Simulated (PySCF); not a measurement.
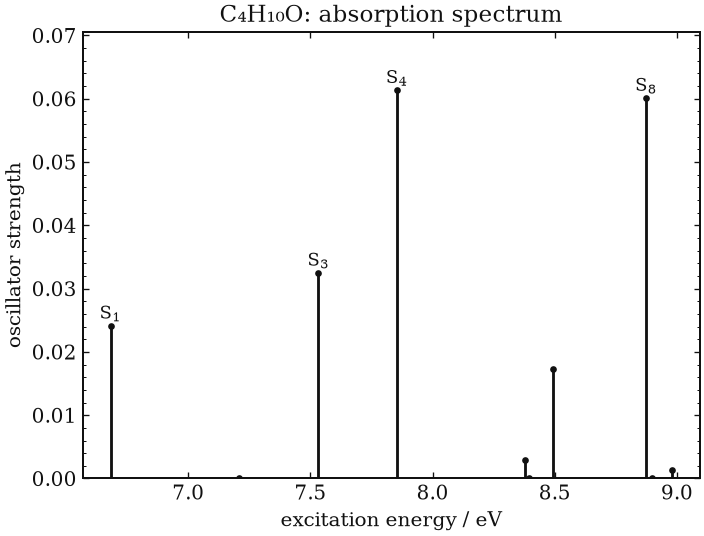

Computed absorption of C₄H₁₀O (ethoxy ethane), SMILES CCOCC. Vertical TDDFT excitations, B3LYP/def2-SVPD with PySCF 2.14.0, at a PBE0-D3(BJ)/def2-SVP geometry (no frequency check), gas phase. The lowest 10 singlet states are shown.

Which of the computed transitions is the brightest, and what character does the calculation give it?

Answer. S4 at 7.85 eV (158 nm), f = 0.061, mainly HOMO → LUMO+3 (98 %).

Where is the lowest singlet, and is it bright?

Answer. S1 lies at 6.68 eV (186 nm) with f = 0.024, mainly HOMO → LUMO (98 %); it is weak.

List the transitions behind the spectrum.

Answer.
```
state  E (eV)  λ (nm)      f          main character
   S1    6.68     186  0.024      HOMO → LUMO (98 %)
   S2    7.21     172  0.000    HOMO → LUMO+1 (99 %)
   S3    7.53     165  0.033    HOMO → LUMO+2 (98 %)
   S4    7.85     158  0.061    HOMO → LUMO+3 (98 %)
   S5    8.38     148  0.003    HOMO → LUMO+5 (90 %)
   S6    8.40     148  0.000    HOMO → LUMO+4 (98 %)
   S7    8.49     146  0.017    HOMO−1 → LUMO (95 %)
   S8    8.87     140  0.060  HOMO−1 → LUMO+1 (95 %)
   S9    8.90     139  0.000    HOMO−2 → LUMO (96 %)
  S10    8.98     138  0.001    HOMO → LUMO+7 (86 %)
```

Caveats: states above the negative HOMO energy depend on the basis; one conformer of a flexible molecule; core orbitals are frozen in the response.

Run time: the TDDFT B3LYP/def2-SVPD run behind this (15 atoms in its input) took 37 s of wall time on one thread of Arm Neoverse V1, with a peak memory of 0.82 GiB. The host was shared, so the time is rough.
